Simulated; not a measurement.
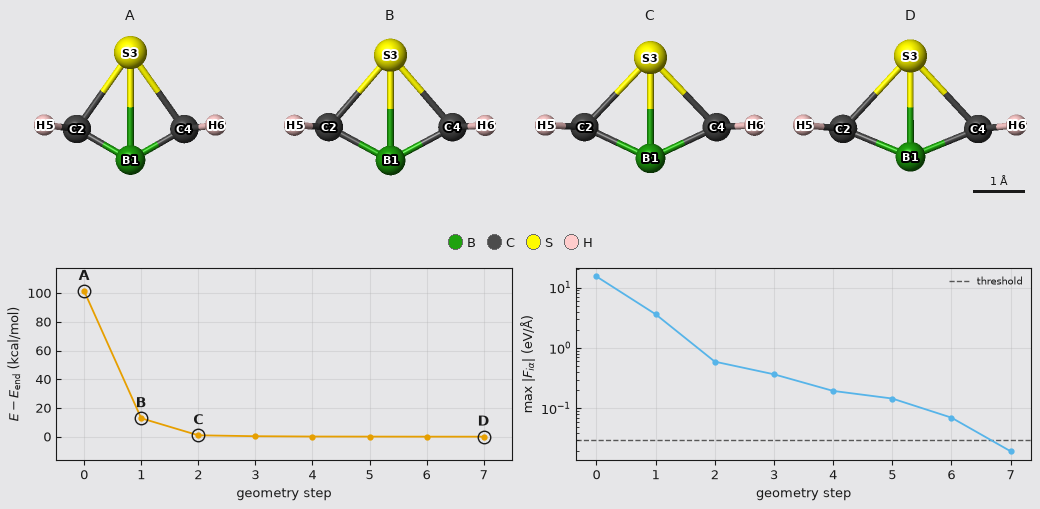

Frames of a relaxation of C₂H₂BS (charge −1), marked on the history of the run. A ball-and-stick model, seen face on.



The calculation used RKS PBE-D4/def2-SVPD. (force threshold 0.03 eV/Å; at most 250 steps)

Describe the path.

The largest moves after the best rigid fit, 0.41 Å, are those of H5 and H6. By element the largest moves are H 0.41 Å, C 0.27 Å, B 0.07 Å, S 0.07 Å. Some distances before and after: B1–C2 1.240 → 1.459 Å, B1–S3 2.131 → 1.998 Å, C2–S3 1.871 → 1.989 Å, C2–H5 1.030 → 1.103 Å. Among the angles between lasting bonds that change: C2–S3–C4 69.4° → 84.6°, B1–C4–S3 83.9° → 68.9°, C2–B1–C4 118.3° → 133.2°. After 7 geometry steps the energy has fallen by 101.4 kcal/mol. Largest force component: 15 eV/Å at the start, 0.02 eV/Å at the end. Cost: 11 s on 2 threads of Intel Xeon Platinum 8559C (shared host). From step 0 to 1: H atoms move most (0.20 Å), energy −88.6 kcal/mol. From step 1 to 2: H atoms move most (0.19 Å), energy −11.9 kcal/mol. From step 2 to 7: C atoms move most (0.05 Å), energy −0.96 kcal/mol.

| step | E − E(0), kcal/mol | largest force component, eV/Å |
| --- | --- | --- |
| 0 | 0.00 | 15.2420 |
| 1 | -88.58 | 3.6151 |
| 2 | -100.45 | 0.5947 |
| 3 | -101.09 | 0.3675 |
| 4 | -101.31 | 0.1951 |
| 5 | -101.36 | 0.1460 |
| 6 | -101.39 | 0.0705 |
| 7 | -101.40 | 0.0196 |
